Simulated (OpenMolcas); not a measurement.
# A workflow on C2H6Cl2Sn (dimethyltin dichloride)

Aim: the energy (singlet C2H6Cl2Sn, HF/ANO-RCC-VDZ), then a single-point energy (singlet C2H6Cl2Sn, CASSCF(8,8)/ANO-RCC-VDZ), then a single-point energy (singlet C2H6Cl2Sn, CASPT2(8,8)/ANO-RCC-VDZ), then a single-point energy (triplet C2H6Cl2Sn, CASPT2(8,8)/ANO-RCC-VDZ) of C2H6Cl2Sn. 

The results are computed with OpenMolcas 26.06.

## Step 1: The molecule

The species is C2H6Cl2Sn (11 atoms), meant as a singlet with charge 0. SMILES: `[CH3][Sn]([CH3])([Cl])[Cl]`. Geometry: a GFN2-xTB relaxation, a rough one for these elements and not checked as a minimum.

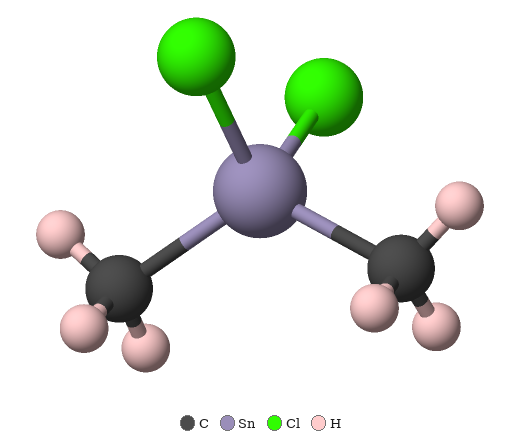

Viewed from a chosen angle; carbon dark grey, tin purple, chlorine green, hydrogen pink.

## Step 2: A single-point energy at HF/ANO-RCC-VDZ (DKH2, RICD fitting) (run 1)

File step1.inp:

```
&GATEWAY
  Coord
  11
  bohr
  C     -3.65017609     0.65123742     0.53195790
  Sn     0.30371678     0.78769454    -0.83047794
  C      3.19520562    -1.82224400     0.70339386
  Cl     0.22342232     0.26161368    -5.20525061
  Cl     1.78046216     4.89429618    -0.22822222
  H     -3.67935346     1.03230069     2.54264540
  H     -4.71652964     2.08372541    -0.47076857
  H     -4.42579528    -1.20256501     0.14395934
  H      4.97702839    -1.41226792    -0.21937831
  H      3.36403376    -1.52472552     2.72154577
  H      2.62796653    -3.74906545     0.31059539
  Basis=ANO-RCC-VDZ
  Group=NoSym
  RICD

&SEWARD

&SCF
  PrOrbitals=0
```

Launch:

```bash
$ export MOLCAS_MEM=1860
$ pymolcas step1.inp > step1.log
```

The log of the run (excerpt; [...] marks lines left out):

```text
--- Start Module: gateway ---
[...]
--- Stop Module: gateway /rc=_RC_ALL_IS_WELL_ ---
[...]
--- Start Module: seward ---
[...]
      Basis functions           87
--- Stop Module: seward /rc=_RC_ALL_IS_WELL_ ---
[...]
--- Start Module: scf ---
[...]
       Convergence after  10 Iterations
[...]
::    Total SCF energy                              -7173.5891784047
[...]
      Total spin, S                                     0.0000000000
[...]
      Total electronic charge=  102.000000
      Total            charge=   -0.000000
[...]
      Dipole Moment (debye):
      Origin of the operator (angstrom)=    0.2386    0.6158   -0.6490
                   X= -1.4274E+00               Y= -3.6464E+00               Z=  3.8395E+00           Total=  5.4841E+00
      Quadrupole Moment (debye*angstrom):
[...]
--- Stop Module: scf /rc=_RC_ALL_IS_WELL_ ---
[...]
```

Wall time 9.9 s (1 thread of Arm Neoverse V1, shared host); peak memory 0.33 GiB.

## Step 3: A single-point energy at CASSCF(8,8)/ANO-RCC-VDZ (DKH2, RICD fitting) (run 2)

File step2.input:

```
&gateway
 coord
 11
 bohr
 C     -3.65017609     0.65123742     0.53195790
 Sn     0.30371678     0.78769454    -0.83047794
 C      3.19520562    -1.82224400     0.70339386
 Cl     0.22342232     0.26161368    -5.20525061
 Cl     1.78046216     4.89429618    -0.22822222
 H     -3.67935346     1.03230069     2.54264540
 H     -4.71652964     2.08372541    -0.47076857
 H     -4.42579528    -1.20256501     0.14395934
 H      4.97702839    -1.41226792    -0.21937831
 H      3.36403376    -1.52472552     2.72154577
 H      2.62796653    -3.74906545     0.31059539
 basis = ANO-RCC-VDZ
 group = NoSym
 ricd

&seward

&rasscf
 fileorb = $CurrDir/step1.ScfOrb
 spin = 1
 nactel = 8 0 0
 inactive = 47
 ras2 = 8
 orblisting = Nothing
 orbappear = Compact
```

Launch:

```bash
$ export MOLCAS_MEM=1860
$ pymolcas step2.input > step2.log
```

The log of the run (excerpt; [...] marks lines left out):

```text
--- Start Module: gateway ---
[...]
--- Stop Module: gateway /rc=_RC_ALL_IS_WELL_ ---
[...]
--- Start Module: seward ---
[...]
      Basis functions           87
--- Stop Module: seward /rc=_RC_ALL_IS_WELL_ ---
[...]
--- Start Module: rasscf ---
[...]
      Number of active orbitals                  8
[...]
      Spin quantum number                      0.0
[...]
      Active orbitals                            8
[...]
      Number of CSFs                          1764
[...]
      Number of root(s) required                 1
[...]
 ###    WARNING: Large orbital rotation.                                     ###
 ###############################################################################
      Molecular orbital  52 of symmetry 1 MO space 2  weight is    0.396765
[...]
 ###    WARNING: Large orbital rotation.                                     ###
 ###############################################################################
      Molecular orbital  54 of symmetry 1 MO space 2  weight is    0.093739
[...]
      Convergence after 20 iterations
[...]
      printout of CI-coefficients larger than  0.05 for root  1
      energy=   -7173.641750
      conf/sym  11111111     Coeff  Weight
             1  22220000   0.97276 0.94626
            18  22202000  -0.09973 0.00995
            23  22200020  -0.05517 0.00304
            31  22udu0d0  -0.10351 0.01071
            58  22022000  -0.06190 0.00383
            75  2ud20u0d  -0.05366 0.00288
[...]
      Natural orbitals and occupation numbers for root  1
      sym 1:   1.984670   1.979825   1.969411   1.956620   0.053475   0.017657   0.022786   0.015557
      ************************************************************************************************************************
      *                                                    Final results                                                     *
[...]
::    RASSCF root number  1 Total energy:  -7173.64174963
[...]
      Total electronic charge=  102.000000
      Total            charge=   -0.000000
[...]
      Dipole Moment (debye):
      Origin of the operator (angstrom)=    0.2386    0.6158   -0.6490
                   X= -1.3380E+00               Y= -3.4192E+00               Z=  3.5995E+00           Total=  5.1417E+00
      Quadrupole Moment (debye*angstrom):
[...]
--- Stop Module: rasscf /rc=_RC_ALL_IS_WELL_ ---
[...]
```

Run time: 14 s. Hardware: 1 thread of Arm Neoverse V1, shared host; peak memory 0.33 GiB.

## Step 4: A single-point energy at CASPT2(8,8)/ANO-RCC-VDZ (DKH2, RICD fitting, ipea shift 0.25 Eh, pt2 variant SS) (run 3)

File step3.input:

```
&gateway
  coord
  11
  bohr
  C     -3.65017609     0.65123742     0.53195790
  Sn     0.30371678     0.78769454    -0.83047794
  C      3.19520562    -1.82224400     0.70339386
  Cl     0.22342232     0.26161368    -5.20525061
  Cl     1.78046216     4.89429618    -0.22822222
  H     -3.67935346     1.03230069     2.54264540
  H     -4.71652964     2.08372541    -0.47076857
  H     -4.42579528    -1.20256501     0.14395934
  H      4.97702839    -1.41226792    -0.21937831
  H      3.36403376    -1.52472552     2.72154577
  H      2.62796653    -3.74906545     0.31059539
  basis=ANO-RCC-VDZ
  group=NoSym
  ricd

&seward

&rasscf
  fileorb=$CurrDir/step2.RasOrb
  spin=1
  nactel=8 0 0
  inactive=47
  ras2=8
  orblisting=Nothing
  orbappear=Compact

&caspt2
  imaginary=0.2
```

Launch:

```bash
$ export MOLCAS_MEM=1860
$ pymolcas step3.input > step3.log
```

The log of the run (excerpt; [...] marks lines left out):

```text
--- Start Module: gateway ---
[...]
--- Stop Module: gateway /rc=_RC_ALL_IS_WELL_ ---
[...]
      Basis functions           87
[...]
--- Start Module: rasscf ---
[...]
      Number of active orbitals                  8
[...]
      Spin quantum number                      0.0
[...]
      Active orbitals                            8
[...]
      Number of CSFs                          1764
[...]
      Number of root(s) required                 1
[...]
      Convergence after  5 iterations
[...]
      printout of CI-coefficients larger than  0.05 for root  1
      energy=   -7173.641750
      conf/sym  11111111     Coeff  Weight
             1  22220000  -0.97276 0.94626
            18  22202000   0.09973 0.00995
            23  22200020   0.05517 0.00304
            31  22udu0d0   0.10351 0.01071
            58  22022000   0.06190 0.00383
            75  2ud20u0d   0.05365 0.00288
[...]
      Natural orbitals and occupation numbers for root  1
      sym 1:   1.984673   1.979830   1.969414   1.956621   0.053472   0.017652   0.022785   0.015554
      ************************************************************************************************************************
      *                                                    Final results                                                     *
[...]
::    RASSCF root number  1 Total energy:  -7173.64174963
[...]
      Total electronic charge=  102.000000
      Total            charge=   -0.000000
[...]
      Dipole Moment (debye):
      Origin of the operator (angstrom)=    0.2386    0.6158   -0.6490
                   X= -1.3382E+00               Y= -3.4195E+00               Z=  3.5998E+00           Total=  5.1422E+00
      Quadrupole Moment (debye*angstrom):
[...]
--- Stop Module: rasscf /rc=_RC_ALL_IS_WELL_ ---
[...]
--- Start Module: caspt2 ---
[...]
      E2 (Variational):          -0.2714007247
      Total energy:           -7173.9131503535
[...]
      Reference weight:           0.89763
[...]
::    CASPT2 Root  1     Total energy:  -7173.91315035
[...]
--- Stop Module: caspt2 /rc=_RC_ALL_IS_WELL_ ---
[...]
```

Wall time 13 s (1 thread of Arm Neoverse V1, shared host); peak memory 0.33 GiB.

## Step 5: The triplet: the energy at CASPT2(8,8)/ANO-RCC-VDZ (DKH2, RICD fitting, ipea shift 0.25 Eh, pt2 variant SS) (run 4)

File step4.inp:

```
&GATEWAY
Coord
11
angstrom
C       -1.931590       0.344620       0.281500
Sn       0.160720       0.416830      -0.439470
C        1.690830      -0.964290       0.372220
Cl       0.118230       0.138440      -2.754500
Cl       0.942180       2.589950      -0.120770
H       -1.947030       0.546270       1.345510
H       -2.495880       1.102660      -0.249120
H       -2.342030      -0.636370       0.076180
H        2.633730      -0.747340      -0.116090
H        1.780170      -0.806850       1.440180
H        1.390660      -1.983920       0.164360
Basis
ANO-RCC-VDZ
Group
NoSym
RICD
&SEWARD
&RASSCF
FileOrb
$CurrDir/step2.RasOrb
Spin
3
Nactel
8 0 0
Inactive
47
Ras2
8
OrbListing
Nothing
OrbAppear
Compact
&CASPT2
Imaginary
0.2
```

Launch:

```bash
$ export MOLCAS_MEM=1860
$ pymolcas step4.inp > step4.log
```

The log of the run (excerpt; [...] marks lines left out):

```text
--- Start Module: gateway ---
[...]
--- Stop Module: gateway /rc=_RC_ALL_IS_WELL_ ---
[...]
      Basis functions           87
[...]
--- Start Module: rasscf ---
[...]
      Number of active orbitals                  8
[...]
      Spin quantum number                      1.0
[...]
      Active orbitals                            8
[...]
      Number of CSFs                          2352
[...]
      Number of root(s) required                 1
[...]
      Convergence after 15 iterations
[...]
      printout of CI-coefficients larger than  0.05 for root  1
      energy=   -7173.420138
      conf/sym  11111111     Coeff  Weight
             1  222uu000   0.95832 0.91837
             7  22u200u0   0.21144 0.04471
            23  22uduu00   0.06698 0.00449
            79  22uuud00  -0.05110 0.00261
            92  22uu0002   0.05107 0.00261
           175  22u020u0  -0.06551 0.00429
      Natural orbitals and occupation numbers for root  1
      sym 1:   1.989752   1.985630   1.924800   1.041257   0.955971   0.024121   0.056196   0.022274
      ************************************************************************************************************************
      *                                                    Final results                                                     *
[...]
::    RASSCF root number  1 Total energy:  -7173.42013761
[...]
      Total electronic charge=  102.000000
      Total            charge=   -0.000000
[...]
      Dipole Moment (debye):
      Origin of the operator (angstrom)=    0.2386    0.6158   -0.6490
                   X= -1.8034E+00               Y= -4.6727E+00               Z=  4.9380E+00           Total=  7.0335E+00
      Quadrupole Moment (debye*angstrom):
[...]
--- Stop Module: rasscf /rc=_RC_ALL_IS_WELL_ ---
[...]
--- Start Module: caspt2 ---
[...]
      E2 (Variational):          -0.2858885887
      Total energy:           -7173.7060262034
[...]
      Reference weight:           0.88698
[...]
::    CASPT2 Root  1     Total energy:  -7173.70602620
[...]
--- Stop Module: caspt2 /rc=_RC_ALL_IS_WELL_ ---
[...]
```

It took 16 s on 1 thread of Arm Neoverse V1, shared host; peak memory 0.33 GiB.

## Step 6: All runs side by side

```csv
run,level,active rule,inactive,number of roots,partner,energy (Eh),dipole moment (D) of the reference,wall time
1,"HF/ANO-RCC-VDZ (DKH2, RICD fitting)",–,–,–,base,-7173.589178,5.48,9.9 s
2,"CASSCF(8,8)/ANO-RCC-VDZ (DKH2, RICD fitting)",frontier window,47,1,base,-7173.641750,5.14,14 s
3,"CASPT2(8,8)/ANO-RCC-VDZ (DKH2, RICD fitting, ipea shift 0.25 Eh, pt2 variant SS)",frontier window,47,1,base,-7173.913150,5.14,13 s
4,"CASPT2(8,8)/ANO-RCC-VDZ (DKH2, RICD fitting, ipea shift 0.25 Eh, pt2 variant SS)",frontier window,47,1,triplet,-7173.706026,7.03,16 s
```

## Step 7: Results

| quantity | value |
| --- | --- |
| triplet: total energy | -7173.70603 Eh |
| triplet: dipole moment (CASSCF density) | 7.03 D |
| vertical energy of the triplet above the singlet | 5.636 eV |

At this shape the triplet lies 5.64 eV (544 kJ/mol) above the singlet. Below the HF energy at the same shape and in the same basis (ANO-RCC-VDZ): CASSCF(8,8) -52.6 mEh; CASPT2(8,8) -324.0 mEh. Active-space methods hold only the correlation inside their space unless a perturbation or CI step follows. All runs together took 53 s, the longest 16 s.
